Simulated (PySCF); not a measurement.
Consider C₇H₆F₃P (SMILES C=CC1=C(C)P1C(F)=C(F)F).

Input

```
{"job": {"kind": "nmr", "xc": "PBE0", "basis": "pcSseg-1"}, "charge": 0, "multiplicity": 1}
C      0.807825     2.287472    -1.619796
C      0.849126     0.964222    -1.740678
C      0.767449     0.088125    -0.622373
C      0.707910    -1.136793    -0.141938
C      0.658928    -2.579262    -0.391799
P      0.680470     0.105288     1.220260
C     -1.165099     0.252912     1.393099
F     -1.945776    -0.182761     0.382297
C     -1.739166     0.763806     2.475864
F     -1.025299     1.208578     3.505180
F     -3.037437     0.912371     2.706322
H      0.860422     2.940583    -2.472845
H      0.715015     2.751285    -0.650477
H      0.937878     0.484758    -2.708046
H      1.430059    -3.089692     0.185091
H     -0.308662    -2.972793    -0.078137
H      0.799359    -2.786070    -1.451936
```

Launched as:

```sh
OMP_NUM_THREADS=1 python probes_run.py task.json out
```

Geometry: GFN2-xTB.

Level of theory: PBE0/pcSseg-1, SCF density, gas phase, non-relativistic in PySCF.

Q: What can the converged electron density and electron localisation function tell about the bonding?

A: C–C (1.32 Å): ρ at the midpoint is about 2.3 e/Å³; the ELF peaks at about 0.90 between the atoms: a multiple bond.
C–P (1.84 Å): ρ at the midpoint is about 0.99 e/Å³; the ELF peaks at about 0.80 between the atoms; a shared electron pair.
C–H (1.08 Å): the density is about 2.1 e/Å³ at the midpoint; the ELF climbs to about 1 towards the hydrogen, as it does in any bond to H; an ordinary covalent bond to hydrogen.
C–C (1.42 Å): ρ at the midpoint is about 1.9 e/Å³; the ELF peaks at about 0.95 between the atoms: a covalent bond.

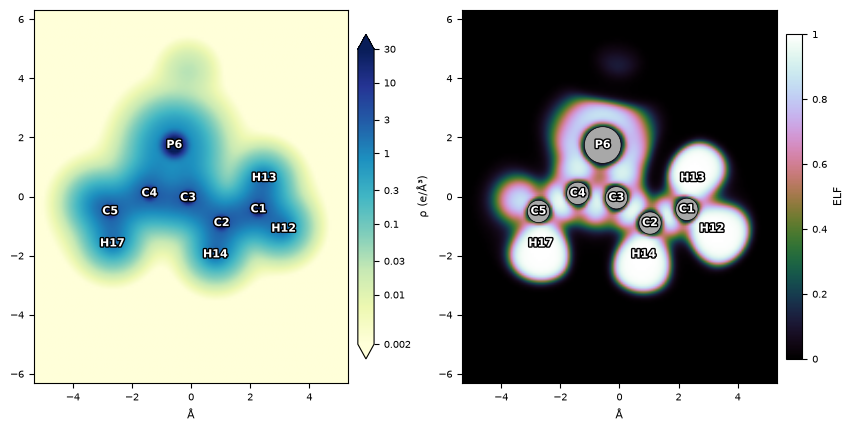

Computed electron density and electron localisation function on the plane of atoms H12, C1 and H13, in this order. Grey discs cover the atomic cores in the ELF map. 

Run time: the PBE0/pcSseg-1 NMR shielding run behind this (17 atoms in its input) took 61 s of wall time on one thread of Intel Xeon Platinum 8488C, with a peak memory of 0.98 GiB. The host was shared, so the time is rough.
